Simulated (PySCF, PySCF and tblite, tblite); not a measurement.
# C5H4ClNO: telling isomers apart by computed NMR, part 2 of 2

PySCF and tblite. Atoms count from 0.

## (10) Averages, isomer C: properties at PBE0/pcSseg-1

Job settings and geometry (Å):

```
{"job": {"study": "conf", "smiles": "[O-][n+]1ccc(Cl)cc1", "search": {"seed": 6082, "n_embed": 45, "ff_keep": 10, "window": 2.5, "nmax": 6, "temps": [250, 298.15, 350], "t_ref": 298.15, "order": 0.001}, "level": {"nmr": {"xc": "PBE0", "basis": "pcSseg-1"}}, "kind": "conf"}, "charge": 0, "multiplicity": 1}
O     -2.551629    -0.727487     0.197764
N     -1.351671    -0.385434     0.104018
C     -0.366009    -1.314194     0.035307
C      0.958705    -0.968405    -0.068789
C      1.314631     0.374707    -0.106130
Cl     2.965480     0.845254    -0.237426
C      0.306460     1.328941    -0.034944
C     -1.001467     0.924141     0.068781
H     -0.700047    -2.339775     0.068226
H      1.710367    -1.739029    -0.120479
H      0.540572     2.380664    -0.060240
H     -1.824194     1.619930     0.127886
```

Output:

```text
conformer  sym    E(xTB)   E(DFT)   G(298.15 K)  weight  dipole/D
    1     C2v     0.000    0.000    0.000   1.0000    2.387

mean shielding (ppm) by class
class atoms           250 K   298.15 K      350 K
  0 O  0            -141.44    -141.44    -141.44
  1 N  1            -67.757    -67.757    -67.757
  2 C  2,7           42.014     42.014     42.014
  3 C  3,6           53.355     53.355     53.355
  4 C  4             51.094     51.094     51.094
  5 Cl 5            717.549    717.549    717.549
  6 H  8,11          23.494     23.494     23.494
  7 H  9,10          24.443     24.443     24.443
```

It took 40 s on 1 thread of Intel Xeon at 2.50GHz, shared host. This counts the runs that the step sums up.

The search (ETKDG and KDG, MMFF94s, GFN2-xTB) embedded 45 structures, kept 1 distinct ones after the force field and 1 after xTB; 1 was carried on (window 2.5 kcal/mol at the search's own energies). Energies: PBE0/pcSseg-1 with D3(BJ).

The conformers at 298 K:

```tsv
no.	group	mirror pair	ΔE xTB	ΔE DFT	ΔG	weight (%)	μ (D)	A, B, C (GHz)
1	C2v	no	0.00	0.00	0.00	100.0	2.39	5.98, 1.01, 0.87
```

Energies in kcal/mol. ΔG holds xTB vibrations and rotation, symmetry numbers and mirror pairs.

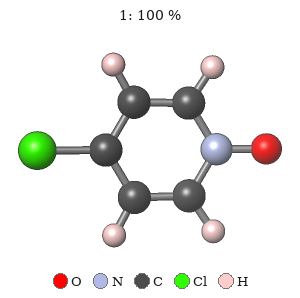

The one conformer.

Shifts against references run at the same level (15N NH3 267.7, 35Cl HCl 950, 13C TMS 186.9, 17O H2O 336.1, 1H TMS 31.72 ppm of shielding), by class of atoms, at 298 K:

```tsv
atoms	environment	average
C2, C7	aromatic CH next to a ring nitrogen	144.9
C4	aromatic carbon bearing chlorine	135.8
C3, C6	aromatic CH	133.6
H8, H11	hydrogen on an aromatic CH next to a ring nitrogen	8.22
H9, H10	hydrogen on an aromatic CH	7.27
O0	oxygen bonded to N	477.5
N1	cationic ring nitrogen	335.5
Cl5	chlorine bonded to C	232
```

Effective distances for nuclear Overhauser effects, ⟨r⁻⁶⟩^(−1/6) over all pairs of two classes (Å): H8···H9 2.79.

## (11) Shieldings, isomer C, conformer 1: KT2/pcSseg-1 in tetrahydrofuran

Job settings and geometry (Å):

```
{"job": {"xc": "KT2", "basis": "pcSseg-1", "solvent": "tetrahydrofuran", "scf": {"aux": "def2-universal-jkfit"}, "kind": "nmr", "pop": false}, "charge": 0, "multiplicity": 1}
O     -2.543773    -0.725268     0.197618
N     -1.343099    -0.382981     0.103552
C     -0.365645    -1.325393     0.035338
C      0.959822    -0.969662    -0.068939
C      1.314998     0.374806    -0.106041
Cl     2.960515     0.843920    -0.236718
C      0.306739     1.330569    -0.034942
C     -1.007077     0.933873     0.068984
H     -0.710238    -2.350644     0.069047
H      1.719356    -1.739262    -0.121583
H      0.548219     2.385541    -0.060808
H     -1.838619     1.623816     0.128465
```

Output:

```text
final grid: 111480 points
cycle   1  E = -791.6817932488  dE =  1.525e+00  |g| = 9.438e-01  |ddm| = 3.620e+00
cycle   2  E = -788.3099622593  dE =  3.372e+00  |g| = 2.837e+00  |ddm| = 3.481e+00
cycle   3  E = -791.6015514539  dE = -3.292e+00  |g| = 9.627e-01  |ddm| = 3.500e+00
cycle   4  E = -791.8217514262  dE = -2.202e-01  |g| = 3.687e-01  |ddm| = 8.778e-01
cycle   5  E = -791.8134436184  dE =  8.308e-03  |g| = 3.775e-01  |ddm| = 3.762e-01
cycle   6  E = -791.8486251787  dE = -3.518e-02  |g| = 1.170e-01  |ddm| = 4.029e-01
cycle   7  E = -791.8513496581  dE = -2.724e-03  |g| = 3.654e-02  |ddm| = 1.307e-01
cycle   8  E = -791.8515969800  dE = -2.473e-04  |g| = 1.890e-02  |ddm| = 4.672e-02
cycle   9  E = -791.8516740526  dE = -7.707e-05  |g| = 5.861e-03  |ddm| = 2.169e-02
cycle  10  E = -791.8516819584  dE = -7.906e-06  |g| = 1.650e-03  |ddm| = 6.112e-03
cycle  11  E = -791.8516825788  dE = -6.204e-07  |g| = 5.215e-04  |ddm| = 1.850e-03
cycle  12  E = -791.8516826509  dE = -7.205e-08  |g| = 6.281e-05  |ddm| = 6.131e-04
cycle  13  E = -791.8516826515  dE = -6.319e-10  |g| = 3.038e-05  |ddm| = 6.567e-05
converged SCF energy = -791.8516826515

GIAO shielding tensors (ppm)
atom      isotropic    diamagn.    paramagn.     s11        s22        s33       span
  0 O      -93.266     401.036    -494.302   -320.521   -109.630    150.354    470.875
  1 N      -45.361     318.319    -363.680   -145.422   -123.887    133.226    278.648
  2 C       49.554     248.200    -198.646    -20.535     49.975    119.223    139.758
  3 C       60.272     253.108    -192.836    -31.052     60.938    150.930    181.981
  4 C       58.056     256.991    -198.936    -21.034     68.809    126.393    147.426
  5 Cl     709.723    1148.113    -438.390    540.671    622.340    966.157    425.487
  6 C       60.271     253.106    -192.835    -31.052     60.933    150.930    181.982
  7 C       49.557     248.202    -198.645    -20.533     49.978    119.225    139.758
  8 H       23.401      28.887      -5.486     20.508     23.892     25.804      5.296
  9 H       24.328      29.735      -5.407     21.007     23.473     28.504      7.497
 10 H       24.327      29.735      -5.407     21.006     23.473     28.503      7.497
 11 H       23.401      28.887      -5.486     20.507     23.892     25.804      5.296
```

Run time: 44 s. Hardware: 1 thread of Intel Xeon at 2.50GHz, shared host.

In short: HOMO -5.43 eV, LUMO -2.11 eV; dipole 2.92 D.

## (12) Single-point energy, isomer C, conformer 1: BLYP/def2-SVP in tetrahydrofuran

The job, as its differences from that of step 11:

```diff
@@ -1,2 +1,2 @@
-{"job": {"xc": "KT2", "basis": "pcSseg-1", "solvent": "tetrahydrofuran", "scf": {"aux": "def2-universal-jkfit"}, "kind": "nmr", "pop": false}, "charge": 0, "multiplicity": 1}
+{"job": {"xc": "BLYP", "basis": "def2-SVP", "solvent": "tetrahydrofuran", "kind": "sp"}, "charge": 0, "multiplicity": 1}
 O     -2.543773    -0.725268     0.197618
```

Output:

```text
coarse grid: 11688 points
cycle   1  E = -782.2479360618  dE =  1.404e+00  |g| = 9.531e-01  |ddm| = 4.430e+00
cycle   2  E = -778.7075079863  dE =  3.540e+00  |g| = 2.921e+00  |ddm| = 3.938e+00
cycle   3  E = -782.1430343223  dE = -3.436e+00  |g| = 1.028e+00  |ddm| = 3.879e+00
cycle   4  E = -782.3954492908  dE = -2.524e-01  |g| = 3.900e-01  |ddm| = 1.005e+00
cycle   5  E = -782.3810120323  dE =  1.444e-02  |g| = 4.245e-01  |ddm| = 4.518e-01
cycle   6  E = -782.4256046435  dE = -4.459e-02  |g| = 1.353e-01  |ddm| = 5.046e-01
cycle   7  E = -782.4292393761  dE = -3.635e-03  |g| = 4.291e-02  |ddm| = 1.791e-01
cycle   8  E = -782.4295365728  dE = -2.972e-04  |g| = 2.576e-02  |ddm| = 5.999e-02
cycle   9  E = -782.4296888714  dE = -1.523e-04  |g| = 7.135e-03  |ddm| = 3.389e-02
cycle  10  E = -782.4297001620  dE = -1.129e-05  |g| = 2.869e-03  |ddm| = 9.132e-03
cycle  11  E = -782.4297022273  dE = -2.065e-06  |g| = 4.661e-04  |ddm| = 3.297e-03
final grid: 111480 points
cycle  12  E = -782.5649640270  dE = -3.703e-05  |g| = 9.128e-03  |ddm| = 4.898e-02
cycle  13  E = -782.5648650830  dE =  9.894e-05  |g| = 2.272e-02  |ddm| = 3.193e-02
cycle  14  E = -782.5649749943  dE = -1.099e-04  |g| = 6.057e-03  |ddm| = 2.986e-02
cycle  15  E = -782.5649840975  dE = -9.103e-06  |g| = 8.389e-04  |ddm| = 8.602e-03
cycle  16  E = -782.5649842188  dE = -1.213e-07  |g| = 3.589e-04  |ddm| = 9.670e-04
cycle  17  E = -782.5649842514  dE = -3.259e-08  |g| = 9.429e-05  |ddm| = 5.022e-04
cycle  18  E = -782.5649842534  dE = -2.070e-09  |g| = 3.424e-05  |ddm| = 1.285e-04
cycle  19  E = -782.5649842537  dE = -3.101e-10  |g| = 6.666e-06  |ddm| = 4.166e-05
converged SCF energy = -782.5649842537
```

Run time: 19 s. Hardware: 1 thread of Intel Xeon at 2.50GHz, shared host.

This run: HOMO -4.94 eV, LUMO -1.69 eV; dipole 2.99 D.

## (13) Boltzmann average, isomer C: properties at KT2/pcSseg-1 in tetrahydrofuran

Job settings and geometry (Å):

```
{"job": {"study": "conf", "smiles": "[O-][n+]1ccc(Cl)cc1", "search": {"seed": 6082, "n_embed": 45, "ff_keep": 10, "window": 2.5, "nmax": 6, "temps": [250, 298.15, 350], "t_ref": 298.15, "order": 0.001}, "level": {"nmr": {"xc": "KT2", "basis": "pcSseg-1", "solvent": "tetrahydrofuran", "scf": {"aux": "def2-universal-jkfit"}}, "sp": {"xc": "BLYP", "basis": "def2-SVP", "solvent": "tetrahydrofuran"}, "alter": {"geometry": "GFN1-xTB"}, "change": "KT2/pcSseg-1; solvent tetrahydrofuran; energies BLYP/def2-SVP; aux def2-universal-jkfit; GFN1-xTB geometries"}, "kind": "conf"}, "charge": 0, "multiplicity": 1}
O     -2.543773    -0.725268     0.197618
N     -1.343099    -0.382981     0.103552
C     -0.365645    -1.325393     0.035338
C      0.959822    -0.969662    -0.068939
C      1.314998     0.374806    -0.106041
Cl     2.960515     0.843920    -0.236718
C      0.306739     1.330569    -0.034942
C     -1.007077     0.933873     0.068984
H     -0.710238    -2.350644     0.069047
H      1.719356    -1.739262    -0.121583
H      0.548219     2.385541    -0.060808
H     -1.838619     1.623816     0.128465
```

Output:

```text
conformer  sym    E(xTB)   E(DFT)   G(298.15 K)  weight  dipole/D
    1     C2v     0.000    0.000    0.000   1.0000    2.993

mean shielding (ppm) by class
class atoms           250 K   298.15 K      350 K
  0 O  0            -93.266    -93.266    -93.266
  1 N  1            -45.361    -45.361    -45.361
  2 C  2,7           49.555     49.555     49.555
  3 C  3,6           60.271     60.271     60.271
  4 C  4             58.056     58.056     58.056
  5 Cl 5            709.723    709.723    709.723
  6 H  8,11          23.401     23.401     23.401
  7 H  9,10          24.328     24.328     24.328
```

Run time: 63 s. Hardware: 1 thread of Intel Xeon at 2.50GHz, shared host. This counts the runs that the step sums up.

Against the first level, at 298 K (shieldings, ppm; largest changes first):

```tsv
atoms	PBE0/pcSseg-1	KT2/pcSseg-1 in tetrahydrofuran	change
O0	-141.4	-93.3	+48.2
N1	-67.8	-45.4	+22.4
Cl5	718	710	-8
C2, C7	42.0	49.6	+7.5
C4	51.1	58.1	+7.0
C3, C6	53.4	60.3	+6.9
H9, H10	24.44	24.33	-0.12
H8, H11	23.49	23.40	-0.09
```

Weights: from PBE0/pcSseg-1 energies 1: 100 %; from BLYP/def2-SVP in tetrahydrofuran energies 1: 100 % (with a dispersion term where the level has one and the same thermal terms, so they don't follow from the SCF energies alone). Times: 40 s and 63 s.

## (14) The test of assignment

Job settings and geometry (Å):

```
{"job": {"study": "set", "relation": "regioisomers", "members": [{"smiles": "[O-:1][n+:2]1[cH:3][cH:4][cH:5][cH:6][c:7]1[Cl:8]"}, {"smiles": "[O-:1][n+:2]1[cH:3][cH:4][cH:5][c:6]([Cl:7])[cH:8]1"}, {"smiles": "[O-:1][n+:2]1[cH:3][cH:4][c:5]([Cl:6])[cH:7][cH:8]1"}], "charge": 0, "search": {"seed": 6082, "n_embed": 45, "ff_keep": 10, "window": 2.5, "nmax": 6, "temps": [250, 298.15, 350], "t_ref": 298.15, "order": 0.001}, "level": {"nmr": {"xc": "PBE0", "basis": "pcSseg-1"}}, "dp4": {"C": [2.0, 10], "H": [0.2, 10]}, "second_levels": [{"nmr": {"xc": "KT2", "basis": "pcSseg-1", "solvent": "tetrahydrofuran", "scf": {"aux": "def2-universal-jkfit"}}, "wide": true, "sp": {"xc": "BLYP", "basis": "def2-SVP", "solvent": "tetrahydrofuran"}, "alter": {"geometry": "GFN1-xTB"}, "change": "KT2/pcSseg-1; solvent tetrahydrofuran; energies BLYP/def2-SVP; aux def2-universal-jkfit; GFN1-xTB geometries"}], "kind": "set"}, "charge": 0, "multiplicity": 1}
O      2.408947     0.937227     0.010452
N      1.236978     0.501932     0.004772
C      0.179019     1.348905     0.011412
C     -1.120674     0.905211     0.004753
C     -1.386372    -0.456257    -0.009761
C     -0.312293    -1.331234    -0.016042
C      0.975055    -0.838730    -0.008380
Cl     2.350063    -1.862226    -0.014224
H      0.445929     2.394396     0.022538
H     -1.921284     1.627025     0.010854
H     -2.397007    -0.828082    -0.015727
H     -0.457163    -2.398852    -0.026675
```

Output:

```text
isomer  G rel   conformers  SMILES
A     2.157      1   [O-][n+]1ccccc1Cl
B     0.090      1   [O-][n+]1cccc(Cl)c1
C     0.000      1   [O-][n+]1ccc(Cl)cc1

signals of isomer C at the second level: probabilities [1e-05, 6e-05, 0.99993]
```

The 3 candidates (regioisomers), with energies and dipoles from their ensembles above, at 298 K; shieldings at PBE0/pcSseg-1:

```tsv
isomer	SMILES	conformers	ΔE	ΔG	μ rms (D)
A	[O-][n+]1ccccc1Cl	1	2.62	2.16	4.53
B	[O-][n+]1cccc(Cl)c1	1	0.54	0.09	3.43
C	[O-][n+]1ccc(Cl)cc1	1	0.00	0.00	2.39
```

Energies in kcal/mol.

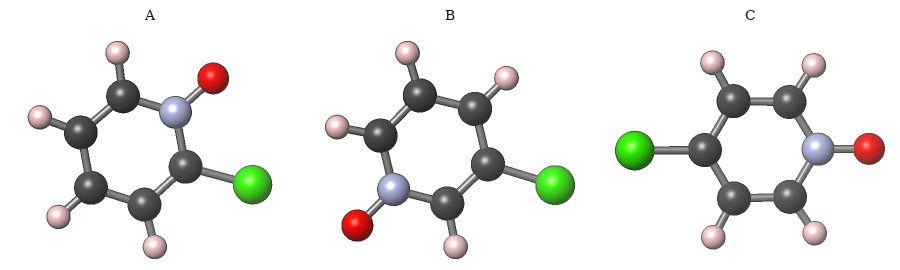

The leading conformer of each candidate.

The signals of isomer C, computed at a second level (KT2/pcSseg-1 in tetrahydrofuran on GFN1-xTB geometries), stand in for a spectrum. The test takes 5 C values, 4 H values (hydrogens on carbon alone). Each candidate's shieldings are matched to them as sorted lists by a straight-line fit, or by a shift alone where signals are few or close (slope 1; a small slope inflates the errors), and the errors are weighed by Student-t tails (C: width 2.0 ppm, H: width 0.2 ppm).

```tsv
candidate	C slope	C mean error	C largest	H slope	H mean error	H largest	P(C)	P(H)	P(all)
A	2.06	1.5	2.2	1.00	0.29	0.43	2.0	0.1	0.0
B	1.37	2.3	5.6	1.20	0.11	0.15	0.1	9.9	0.0
C	1.06	0.0	0.1	1.02	0.00	0.00	97.9	90.0	100.0
```

Errors in ppm, probabilities in per cent.

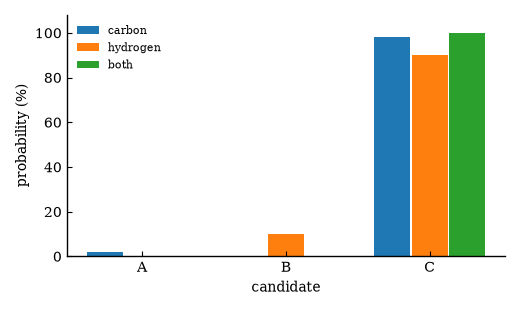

Probabilities for the signals of isomer C.

## (15) What came out

The summary covers parts 1 to 2.

| quantity | value |
| --- | --- |
| conformers, isomer A | 1; the first in weight is no. 1 (Cs), 100 % at 298 K |
| root-mean-square dipole, isomer A | 4.53 D |
| averaged 13C shifts, isomer A (PBE0/pcSseg-1) | 154.0, 145.2, 133.3, 130.0, 124.4 ppm |
| averaged 1H shifts, isomer A (PBE0/pcSseg-1) | 8.47, 7.60, 7.26, 6.96 ppm |
| conformers, isomer B | 1; the first in weight is no. 1 (Cs), 100 % at 298 K |
| root-mean-square dipole, isomer B | 3.43 D |
| averaged 13C shifts, isomer B (PBE0/pcSseg-1) | 146.5, 145.0, 142.6, 132.0, 125.7 ppm |
| averaged 1H shifts, isomer B (PBE0/pcSseg-1) | 8.30, 8.12, 7.28, 6.92 ppm |
| conformers, isomer C | 1; the first in weight is no. 1 (C2v), 100 % at 298 K |
| root-mean-square dipole, isomer C | 2.39 D |
| averaged 13C shifts, isomer C (PBE0/pcSseg-1) | 144.9, 135.8, 133.6 ppm |
| averaged 1H shifts, isomer C (PBE0/pcSseg-1) | 8.22, 7.27 ppm |
| lowest in free energy | B, C, within 0.5 kcal/mol of one another |
| signals of C (KT2/pcSseg-1 in tetrahydrofuran on GFN1-xTB geometries) | best fit C, 100 % |

What this shows: The search found one conformer for isomer A in the window, so the averages are its own values. The search found one conformer for isomer B in the window, so the averages are its own values. The search found one conformer for isomer C in the window, so the averages are its own values. Going from PBE0/pcSseg-1 to KT2/pcSseg-1 in tetrahydrofuran moves O0 of isomer C most, by 48.2 ppm of raw shielding (the geometries differ too). The test names the right isomer, C, with 100 %. The stand-in spectrum is computed, so it shares conformers and some errors with the candidates; a measured one would test harder.
